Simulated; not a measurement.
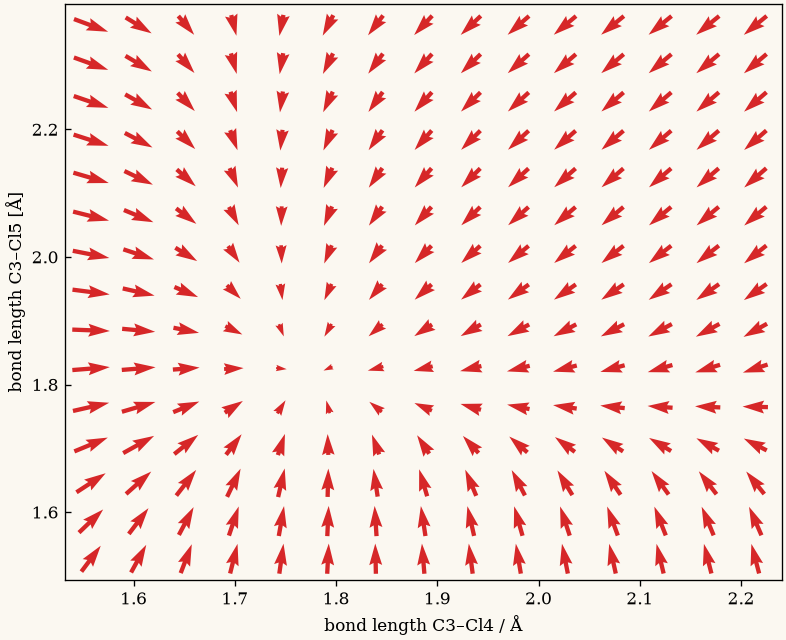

C₂H₂Cl₂S, SMILES S=CC(Cl)Cl. 
- The first coordinate is: bond length C3–Cl4; the second: bond length C3–Cl5.
- Nothing is relaxed (all other coordinates rigid).
- The grid has 15 × 15 points.
- Points are written as (first, second).
- The calculation used RKS PBE-D4/def2-SVP.

Drawn: arrows along the force (downhill), their lengths compressed.

### The arrows alone are given. Where is the energy lowest?

The arrows converge at about (1.771 Å, 1.817 Å) (read from the interpolated surface).

The energy map of the same scan:

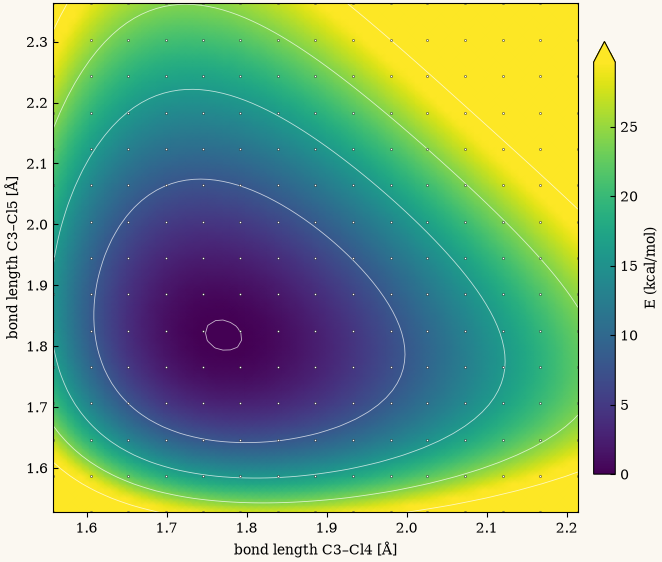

Energies are in kcal/mol, from the lowest grid point; between grid points the surface is interpolated.

Run time: the run behind this (7 atoms in its input) needed 20 min on one thread of Arm Neoverse N1. The host was shared, so the time is rough. The program was a development build.
